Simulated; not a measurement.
```xyz
13
charge 0, multiplicity 1
Al    0.2295   -0.2353    0.2741
C    -0.0204    1.6464    0.7553
C    -1.2394   -1.5080    0.1338
Cl    2.1147   -1.0999    0.9208
H     1.0499    0.8844   -1.8656
O     0.9291   -0.0364   -1.6064
H     0.9002    2.2336    0.6741
H    -0.3525    1.7354    1.7948
H    -0.7881    2.1352    0.1445
H    -0.9317   -2.4342   -0.3599
H    -1.6155   -1.7837    1.1242
H    -2.0847   -1.0960   -0.4268
H     1.8088   -0.4414   -1.5628
```

Describe the molecule in this file.

Formula C₂H₈AlClO. This geometry has C1 symmetry. Coordination, clear cases only: 2 C tetrahedral; 1 O trigonal pyramidal.

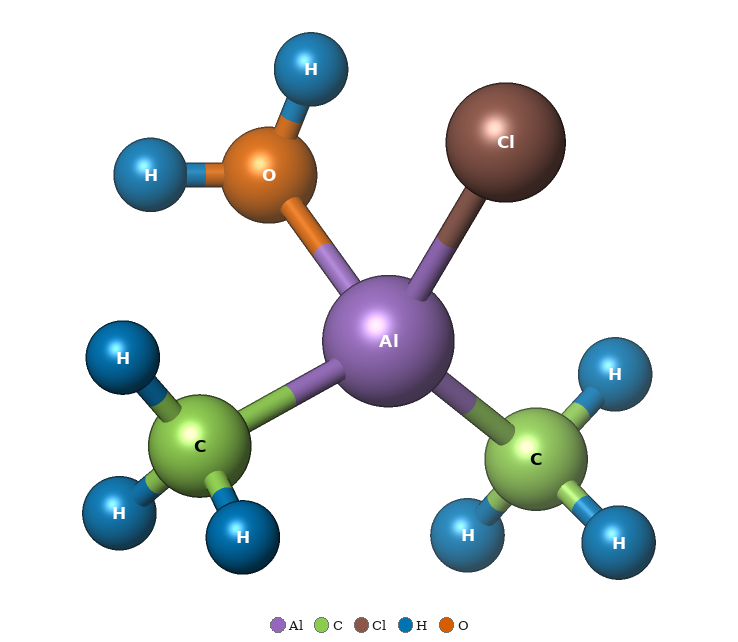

Source: calculation with the program.

Timing: the run behind this (13 atoms in its input) took 3.7 s on 8 threads of Arm Neoverse V1. The host was shared, so the time is rough. The program was a development build.
